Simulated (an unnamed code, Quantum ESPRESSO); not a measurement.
# Eigensolvers and mixing on 7 sheets

Which solver and mixing reach self-consistency fastest, and is one choice best everywhere?

How it was computed: Quantum ESPRESSO 7.5, PBE; structures as built, not relaxed; open boundaries by ESM (bc1). The level is the vacuum level over the Fermi level, or over the highest filled level of the mesh where there is a gap. The pseudopotential set stands with each system; sheets are single layers. Threshold 1e-7 Ry, at most 80 iterations. Times are set against the first row on the same system and host. The systems: 1T-PtTe2 [GBRV]; 1T-SnO2 [GBRV]; 1T-TiO2 [SG15]; 1T-TiSe2 [PseudoDojo]; 2H-CrTe2 [SG15]; 2H-WS2 [PseudoDojo]; 2H-WSe2 [SG15].

Results:

```tsv
diagonalization, mixing	converged on	median iterations	median time over the first row's	range	fastest on
david, local-TF mixing, beta 0.4, history 8	7 of 7	24	1.00	1.00	0
david, plain mixing, beta 0.4, history 8	7 of 7	21	0.79	0.68 to 1.05	1
david, plain mixing, beta 0.7, history 8	7 of 7	18	0.73	0.62 to 0.93	3
david, TF mixing, beta 0.4, history 8	7 of 7	37	1.16	0.83 to 1.36	0
david, local-TF mixing, beta 0.7, history 8	7 of 7	18	0.86	0.70 to 1.16	0
david, local-TF mixing, beta 0.2, history 8	7 of 7	31	1.29	1.01 to 1.51	0
david, local-TF mixing, beta 0.4, history 4	7 of 7	21	0.90	0.79 to 1.15	0
cg, local-TF mixing, beta 0.4, history 8	7 of 7	15	0.70	0.60 to 1.05	3
paro, local-TF mixing, beta 0.4, history 8	7 of 7	13	1.25	0.84 to 2.19	0
rmm-davidson, local-TF mixing, beta 0.4, history 8	7 of 7	20	0.83	0.66 to 1.16	0
```

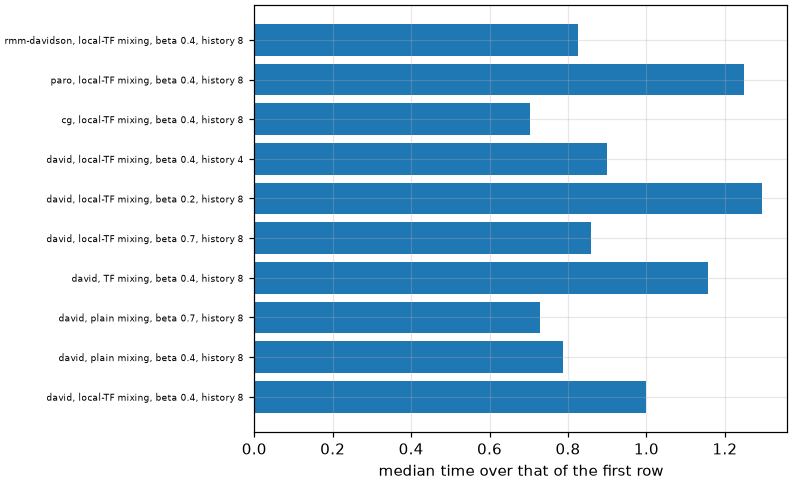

Median relative time by choice.

What this shows: The lowest median time belongs to cg, local-TF mixing, beta 0.4, history 8 (0.70), the fewest iterations to paro, local-TF mixing, beta 0.4, history 8 (13). No choice wins everywhere: 3 different ones are fastest on some system. All choices in the table converged on all systems.

What the numbers leave out: Small cells on four cores; large or magnetic cells can rank the choices otherwise. Times come from shared hosts, so differences under some 20 % mean little. Magnetic sheets, graphene and its kin, series that mix a Fermi level with a valence top, and 2H sheets in mesh series are left out of these tables, since their level hangs on where the mesh or the smearing puts the zero.

Measured cost of this study's runs, whether or not they are used above (Quantum ESPRESSO's pw.x, SCF, PBE, 3 atoms), on shared hosts:

| formula | k-mesh | cutoff | hardware | runs | wall time |
| --- | --- | --- | --- | --- | --- |
| Te2Pt | 6×6×1 | 40 Ry | 4 MPI ranks of Arm Neoverse V1 | 10 | 13 to 25 s each |
| SnO2 | 12×12×1 | 40 Ry | 4 MPI ranks of Arm Neoverse V1 | 10 | 16 to 56 s each |
| TiO2 | 12×12×1 | 60 Ry | 4 MPI ranks of Arm Neoverse V2 | 10 | 29 to 55 s each |
| TiSe2 | 12×12×1 | 78 Ry | 4 MPI ranks of Intel Xeon Platinum 8259CL at 2.50GHz (Skylake/Cascade Lake) | 10 | 1.7 to 3.7 min each |
| CrTe2 | 6×6×1 | 60 Ry | 4 MPI ranks of Arm Neoverse V1 | 10 | 39 to 84 s each |
| WS2 | 12×12×1 | 62 Ry | 4 MPI ranks of Arm Neoverse V2 | 10 | 28 to 61 s each |
| WSe2 | 12×12×1 | 60 Ry | 4 MPI ranks of Arm Neoverse V2 | 10 | 51 to 94 s each |

[Logs are printed without paths, hosts, clocks, repeated set-up lines and the standing remarks that a program may print on its own settings, such as how far it seeks lower states.]
